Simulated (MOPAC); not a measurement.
## Frequency calculation, with input and output: SiNH$_{5}$F (charge +1) (part 1 of 2)

The run: frequency calculation of SiNH$_{5}$F, charge +1, SMILES [NH3+][SiH2]F. Method and program: PM7, closed shell, dispersion built in (MOPAC 23.2.5).

The geometry was optimised with PM7.

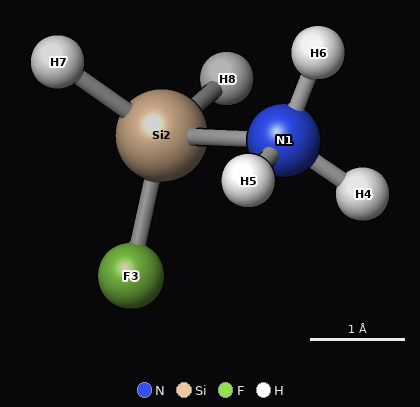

Fig. 1: The input geometry (ball-and-stick view, seen at a tilt; atoms are numbered from 1 in the order of the input). Bond lengths as drawn: F–Si 1.55 Å, H–N 1.05 Å, H–Si 1.47 Å and N–Si 1.93 Å.

**Input file (mol.mop)**
```
PM7 CHARGE=1 FORCE ISOTOPE THERMO(100,1000,300) AUX(PRECISION=6) T=10M THREADS=1
FH5NSi
[NH3+][SiH2]F
N -0.544314 1 0.645849 1 -0.439799 1
Si 0.555405 1 -0.570406 1 0.571026 1
F 1.509563 1 -1.125366 1 -0.517078 1
H -1.053374 1 0.171325 1 -1.225378 1
H 0.013305 1 1.412826 1 -0.889712 1
H -1.281401 1 1.124447 1 0.127830 1
H 1.222736 1 0.262087 1 1.576721 1
H -0.371812 1 -1.569309 1 1.111433 1
```

Hardware: 1 thread of Intel Xeon (Granite Rapids), 192 GiB of memory available, shared host.

Run as:
```bash
mopac mol.mop
```

**What the program printed**
```
MOPAC v23.2.5
PM7 CALCULATION RESULTS

 *  PM7        - The PM7 Hamiltonian to be used
 *
 *
 *
 *                 CHARGE ON SYSTEM = +1
 *
 *
 *
 *  FORCE      - FORCE CALCULATION SPECIFIED
 *  THREADS=1  - MULTI-THREADING NOT USED
 *  AUX        - OUTPUT AUXILIARY INFORMATION
 *  ISOTOPE    - SAVE THE FORCE MATRIX FOR USE LATER
 *  THERMO     - THERMODYNAMIC QUANTITIES TO BE CALCULATED
PM7 CHARGE=1 FORCE ISOTOPE THERMO(100,1000,300) AUX(PRECISION=6) T=10M THREADS=1
 FH5NSi
 [NH3+][SiH2]F
   ATOM   CHEMICAL          X               Y               Z
  NUMBER   SYMBOL      (ANGSTROMS)     (ANGSTROMS)     (ANGSTROMS)

     1       N         -0.54431400  *   0.64584900  *  -0.43979900  *
     2      Si          0.55540500  *  -0.57040600  *   0.57102600  *
     3       F          1.50956300  *  -1.12536600  *  -0.51707800  *
     4       H         -1.05337400  *   0.17132500  *  -1.22537800  *
     5       H          0.01330500  *   1.41282600  *  -0.88971200  *
     6       H         -1.28140100  *   1.12444700  *   0.12783000  *
     7       H          1.22273600  *   0.26208700  *   1.57672100  *
     8       H         -0.37181200  *  -1.56930900  *   1.11143300  *

          CARTESIAN COORDINATES

    NO.       ATOM           X           Y           Z

     1         N         -0.5443      0.6458     -0.4398
     2        Si          0.5554     -0.5704      0.5710
     3         F          1.5096     -1.1254     -0.5171
     4         H         -1.0534      0.1713     -1.2254
     5         H          0.0133      1.4128     -0.8897
     6         H         -1.2814      1.1244      0.1278
     7         H          1.2227      0.2621      1.5767
     8         H         -0.3718     -1.5693      1.1114

           Empirical Formula: H5 N Si F  =     8 atoms

      MOLECULAR POINT GROUP   :   Cs

      RHF CALCULATION, NO. OF DOUBLY OCCUPIED LEVELS = 10

          HEAT OF FORMATION =      55.695122 KCALS/MOLE

          CARTESIAN COORDINATE DERIVATIVES

   NUMBER  ATOM         X            Y            Z

     1       N      0.013012     0.100047    -0.018039
     2      Si     -0.122190    -0.060061     0.010187
     3       F     -0.070992    -0.185976    -0.029307
     4       H     -0.082966    -0.065094     0.105702
     5       H      0.034042     0.043985    -0.011947
     6       H      0.128604     0.067826    -0.095070
     7       H      0.029806     0.040507     0.098890
     8       H      0.070682     0.058764    -0.060417

 DIPOLE           X         Y         Z       TOTAL
 POINT-CHG.     2.651    -2.833     0.001     3.880
 HYBRID        -0.920     1.271    -0.000     1.568
 SUM            1.732    -1.563     0.001     2.332

          GRADIENT NORM =   0.38697

          MOLECULAR WEIGHT =   66.13

          ROTATIONAL CONSTANTS IN CM(-1)

          A =    0.60143377   B =    0.22409017   C =    0.17880240

           PRINCIPAL MOMENTS OF INERTIA IN UNITS OF 10**(-40)*GRAM-CM**2

          A =       46.5434   B =      124.9174   C =      156.5569

          ORIENTATION OF MOLECULE IN FORCE CALCULATION

    NO.       ATOM         X         Y         Z

     1          N      -1.5163   -0.4149   -0.0000
     2         Si       0.4100   -0.4149   -0.0000
     3          F       0.7341    1.1008   -0.0000
     4          H      -1.9195    0.0886   -0.8279
     5          H      -1.9183    0.0643    0.8428
     6          H      -1.9414   -1.3707   -0.0145
     7          H       0.7931   -1.1035    1.2364
     8          H       0.7949   -1.1031   -1.2360

    FIRST DERIVATIVES WILL BE USED IN THE CALCULATION OF SECOND DERIVATIVES

          ESTIMATED TIME TO COMPLETE CALCULATION =        0.00 SECONDS

    FOR POINT-GROUP Cs   THERE ARE   2 UNIQUE SYMMETRY FUNCTIONS.

 STEP:   1 TIME =     0.00 SECS, INTEGRAL =      0.00 TIME LEFT:    600.00
 STEP:   2 TIME =     0.00 SECS, INTEGRAL =      0.01 TIME LEFT:    599.99
 STEP:   3 TIME =     0.00 SECS, INTEGRAL =      0.01 TIME LEFT:    599.99
 STEP:   4 TIME =     0.00 SECS, INTEGRAL =      0.02 TIME LEFT:    599.98
 STEP:   5 TIME =     0.00 SECS, INTEGRAL =      0.02 TIME LEFT:    599.98
 STEP:   6 TIME =     0.00 SECS, INTEGRAL =      0.02 TIME LEFT:    599.98
 STEP:   7 TIME =     0.00 SECS, INTEGRAL =      0.02 TIME LEFT:    599.98
 STEP:   8 TIME =     0.00 SECS, INTEGRAL =      0.03 TIME LEFT:    599.97
 STEP:   9 TIME =     0.00 SECS, INTEGRAL =      0.03 TIME LEFT:    599.97
 STEP:  10 TIME =     0.00 SECS, INTEGRAL =      0.03 TIME LEFT:    599.97
 STEP:  11 TIME =     0.00 SECS, INTEGRAL =      0.04 TIME LEFT:    599.96
 STEP:  12 TIME =     0.00 SECS, INTEGRAL =      0.04 TIME LEFT:    599.96
 STEP:  13                       INTEGRAL =      0.04 TIME LEFT:    599.96
 STEP:  14                       INTEGRAL =      0.04 TIME LEFT:    599.96
 STEP:  15                       INTEGRAL =      0.04 TIME LEFT:    599.96
 STEP:  16 TIME =     0.00 SECS, INTEGRAL =      0.04 TIME LEFT:    599.96
 STEP:  17 TIME =     0.00 SECS, INTEGRAL =      0.04 TIME LEFT:    599.96
 STEP:  18 TIME =     0.00 SECS, INTEGRAL =      0.04 TIME LEFT:    599.96
 STEP:  19 TIME =     0.00 SECS, INTEGRAL =      0.05 TIME LEFT:    599.95
 STEP:  20 TIME =     0.00 SECS, INTEGRAL =      0.05 TIME LEFT:    599.95
 STEP:  21 TIME =     0.00 SECS, INTEGRAL =      0.05 TIME LEFT:    599.95
 STEP:  22                       INTEGRAL =      0.05 TIME LEFT:    599.95
 STEP:  23                       INTEGRAL =      0.05 TIME LEFT:    599.95
 STEP:  24                       INTEGRAL =      0.05 TIME LEFT:    599.95

(To convert to Hartree/Bohr^2, multiply by (10^(-21) x N x a0^2)/(4.184 x 627.51) =  0.0642)

           FORCE MATRIX IN MILLIDYNES/ANGSTROM

                  N  1      Si  2       F  3       H  4       H  5       H  6
 ------------------------------------------------------------------------------
     N    1  10.454475
    Si    2   2.018462   9.728279
     F    3   0.359060   5.543388   6.058680
     H    4   3.405216   0.491703   0.030098   3.957154
     H    5   3.405452   0.491522   0.029291   0.614049   3.957154
     H    6   3.437750   0.460671   0.045423   0.617096   0.616618   3.985240
     H    7   0.230653   2.782841   0.277152   0.037724   0.015782   0.012981
     H    8   0.230118   2.782945   0.276886   0.015477   0.037554   0.013443

                  H  7       H  8
 ------------------------------
     H    7   2.996306
     H    8   0.132733   2.996306

          HEAT OF FORMATION =      55.695122 KCALS/MOLE

          ZERO POINT ENERGY      33.653 KCAL/MOL

           NORMAL COORDINATE ANALYSIS (Total motion = 1 Angstrom)

   Root No.       1         2         3         4         5         6         7         8

                 1 A"      1 A'      2 A"      2 A'      3 A"      3 A'      4 A'      5 A'

                  77.8     229.7     556.4     669.9     677.9     751.1     772.9     886.8

           1   -0.0000   -0.0524    0.0000    0.1678    0.0000   -0.0131    0.0205    0.0051
           2    0.0000   -0.0947   -0.0000    0.0029   -0.0000   -0.0054   -0.0063   -0.0482
           3    0.0008    0.0001   -0.0110    0.0000   -0.0046   -0.0000   -0.0000   -0.0002
           4   -0.0000   -0.0509    0.0000   -0.0931    0.0000   -0.0252   -0.0171   -0.0097
           5   -0.0000    0.0536    0.0000    0.0156    0.0000    0.0006   -0.0159   -0.0296
           6   -0.0156   -0.0000    0.0322   -0.0000   -0.0256    0.0000    0.0000    0.0001
           7    0.0000    0.1302   -0.0000   -0.0060   -0.0000    0.0104    0.0056    0.0175
           8   -0.0000    0.0108    0.0000   -0.0138    0.0000   -0.0037   -0.0122    0.0706
           9    0.0250   -0.0000   -0.0159    0.0000    0.0338    0.0000    0.0000    0.0000
          10   -0.0172   -0.1106    0.0927    0.1394    0.0244    0.0248    0.0459    0.1529
          11   -0.2485   -0.1463   -0.0058   -0.0029    0.0021    0.0324    0.0204    0.0898
          12   -0.1379   -0.0008   -0.0652   -0.0121   -0.0177   -0.0015   -0.0026   -0.0006
          13    0.0172   -0.1106   -0.0927    0.1395   -0.0244    0.0247    0.0458    0.1528
          14    0.2486   -0.1463    0.0057   -0.0029   -0.0021    0.0324    0.0204    0.0899
          15   -0.1379    0.0010   -0.0652    0.0121   -0.0177    0.0013    0.0025    0.0002
          16   -0.0000    0.0615    0.0000    0.1928    0.0000   -0.0949   -0.0414   -0.2992
          17    0.0000   -0.1490   -0.0000   -0.0278   -0.0000    0.0332    0.0209    0.0984
          18    0.2973    0.0001   -0.0554    0.0000   -0.0244   -0.0000   -0.0000   -0.0001
          19    0.0082   -0.0736    0.2781   -0.0475    0.2368    0.3675    0.0177   -0.0688
          20   -0.0293    0.0297   -0.1207   -0.0910    0.3395    0.0143    0.3489   -0.0565
          21   -0.0343   -0.0042   -0.1285   -0.0695    0.0992   -0.1095    0.1899    0.0023
          22   -0.0082   -0.0737   -0.2781   -0.0476   -0.2367    0.3676    0.0177   -0.0685
          23    0.0293    0.0298    0.1207   -0.0909   -0.3394    0.0143    0.3488   -0.0567
          24   -0.0343    0.0040   -0.1285    0.0694    0.0992    0.1095   -0.1899   -0.0020

   Root No.       9        10        11        12        13        14        15        16

                 4 A"      6 A'      7 A'      5 A"      8 A'      6 A"      9 A'      7 A"

                 950.0     964.8    1524.7    1555.0    1560.3    2266.5    2279.0    2567.2

           1   -0.0000    0.0007   -0.0605    0.0000    0.0007   -0.0000   -0.0008    0.0000
           2    0.0001    0.0449   -0.0013   -0.0001   -0.0381    0.0000   -0.0001   -0.0001
           3   -0.0565    0.0001    0.0000   -0.0366    0.0001    0.0002   -0.0000   -0.0474
           4   -0.0000   -0.0175   -0.0006    0.0000    0.0001   -0.0000   -0.0084    0.0000
           5   -0.0000   -0.0758    0.0000    0.0000   -0.0000   -0.0000    0.0160    0.0000
           6    0.0184   -0.0001   -0.0001   -0.0003   -0.0000   -0.0277    0.0000   -0.0008
           7    0.0001    0.0188    0.0001   -0.0000    0.0002    0.0000   -0.0003   -0.0000
           8   -0.0001    0.0934    0.0001    0.0000   -0.0003   -0.0000    0.0002    0.0000
           9   -0.0020   -0.0000    0.0001    0.0000   -0.0000   -0.0010    0.0000    0.0000
          10   -0.3032   -0.1460    0.2868    0.1457   -0.0861   -0.0011    0.0020    0.1811
          11    0.0084   -0.0882    0.0693    0.2174    0.3062    0.0043   -0.0004   -0.2254
          12    0.1130   -0.0011   -0.1007    0.0477    0.2302   -0.0053   -0.0010    0.3513
          13    0.3032   -0.1455    0.2869   -0.1458   -0.0860    0.0011    0.0020   -0.1811
          14   -0.0080   -0.0883    0.0690   -0.2174    0.3063   -0.0043   -0.0004    0.2253
          15    0.1129    0.0017    0.1009    0.0476   -0.2300   -0.0053    0.0009    0.3515
          16   -0.0002    0.2961    0.2813    0.0001    0.1540   -0.0000    0.0025    0.0001
          17    0.0002   -0.1038   -0.1277   -0.0001   -0.0781    0.0000    0.0053    0.0000
          18    0.1068    0.0002   -0.0001    0.4255   -0.0001    0.0020   -0.0000   -0.0292
          19    0.0832    0.0604    0.0002    0.0003   -0.0001    0.1263    0.1228    0.0033
          20   -0.0071    0.0040    0.0025    0.0024    0.0005   -0.2326   -0.2257   -0.0032
          21   -0.0123    0.0204   -0.0014   -0.0013    0.0015    0.3976    0.4116    0.0042
          22   -0.0834    0.0600    0.0001   -0.0002   -0.0002   -0.1263    0.1228   -0.0032
          23    0.0070    0.0042    0.0029   -0.0023    0.0006    0.2326   -0.2257    0.0032
          24   -0.0122   -0.0208    0.0009   -0.0013   -0.0017    0.3976   -0.4116    0.0042

   Root No.      17        18

                10 A'     11 A'

                2573.9    2676.4

           1    0.0002   -0.0197
           2   -0.0425   -0.0014
           3    0.0001   -0.0000
           4    0.0003   -0.0025
           5   -0.0005   -0.0003
           6   -0.0001    0.0002
           7    0.0001    0.0002
           8    0.0000    0.0003
           9    0.0000   -0.0003
          10   -0.0994    0.1066
          11    0.0968   -0.1516
          12   -0.2085    0.2523
          13   -0.0991    0.1063
          14    0.0966   -0.1509
          15    0.2087   -0.2528
          16    0.1889    0.1250
          17    0.4091    0.3212
          18    0.0001    0.0003
          19   -0.0013    0.0004
          20    0.0004    0.0023
          21   -0.0023   -0.0020
          22   -0.0016    0.0007
          23    0.0006    0.0014
          24    0.0020    0.0031

           MASS-WEIGHTED COORDINATE ANALYSIS (NORMAL COORDINATES)

   Root No.       1         2         3         4         5         6         7         8

                 1 A"      1 A'      2 A"      2 A'      3 A"      3 A'      4 A'      5 A'

                  77.8     229.7     556.4     669.9     677.9     751.1     772.9     886.8

           1   -0.0000   -0.2267    0.0001    0.7213    0.0001   -0.0848    0.1293    0.0328
           2    0.0001   -0.4094   -0.0002    0.0126   -0.0001   -0.0352   -0.0400   -0.3096
           3    0.0056    0.0003   -0.0775    0.0001   -0.0267   -0.0003   -0.0003   -0.0011
           4   -0.0000   -0.3119    0.0001   -0.5669    0.0000   -0.2316   -0.1525   -0.0878
           5   -0.0000    0.3283    0.0001    0.0950    0.0000    0.0059   -0.1418   -0.2694
           6   -0.1578   -0.0002    0.3202   -0.0001   -0.2123    0.0002    0.0001    0.0007
           7    0.0001    0.6560   -0.0002   -0.0301   -0.0001    0.0782    0.0410    0.1305
           8   -0.0001    0.0544    0.0001   -0.0690    0.0001   -0.0277   -0.0896    0.5280
           9    0.2079   -0.0000   -0.1304    0.0001    0.2309    0.0000    0.0001    0.0001
          10   -0.0329   -0.1284    0.1749    0.1608    0.0384    0.0431    0.0777    0.2632
          11   -0.4753   -0.1697   -0.0109   -0.0033    0.0032    0.0563    0.0345    0.1546
          12   -0.2638   -0.0010   -0.1230   -0.0139   -0.0278   -0.0026   -0.0045   -0.0011
          13    0.0329   -0.1283   -0.1749    0.1608   -0.0384    0.0430    0.0776    0.2629
          14    0.4754   -0.1697    0.0107   -0.0034   -0.0033    0.0563    0.0345    0.1548
          15   -0.2637    0.0012   -0.1229    0.0140   -0.0278    0.0023    0.0043    0.0003
          16   -0.0000    0.0714    0.0001    0.2224    0.0000   -0.1650   -0.0701   -0.5150
          17    0.0000   -0.1729   -0.0001   -0.0321   -0.0000    0.0577    0.0354    0.1694
          18    0.5685    0.0001   -0.1044    0.0000   -0.0383   -0.0001   -0.0001   -0.0002
          19    0.0157   -0.0854    0.5247   -0.0548    0.3722    0.6389    0.0299   -0.1184
          20   -0.0561    0.0345   -0.2277   -0.1050    0.5335    0.0249    0.5912   -0.0973
          21   -0.0656   -0.0049   -0.2425   -0.0802    0.1560   -0.1903    0.3219    0.0040
          22   -0.0157   -0.0856   -0.5246   -0.0549   -0.3721    0.6391    0.0300   -0.1179
          23    0.0560    0.0346    0.2278   -0.1049   -0.5335    0.0248    0.5912   -0.0976
          24   -0.0656    0.0047   -0.2424    0.0800    0.1560    0.1904   -0.3217   -0.0034

   Root No.       9        10        11        12        13        14        15        16

                 4 A"      6 A'      7 A'      5 A"      8 A'      6 A"      9 A'      7 A"

                 950.0     964.8    1524.7    1555.0    1560.3    2266.5    2279.0    2567.2
```

Time and hardware: the MOPAC run behind this (8 atoms in its input) took 0.1 s of wall time on one thread of Intel Xeon 6975P-C (Granite Rapids). The machine was shared with other jobs.
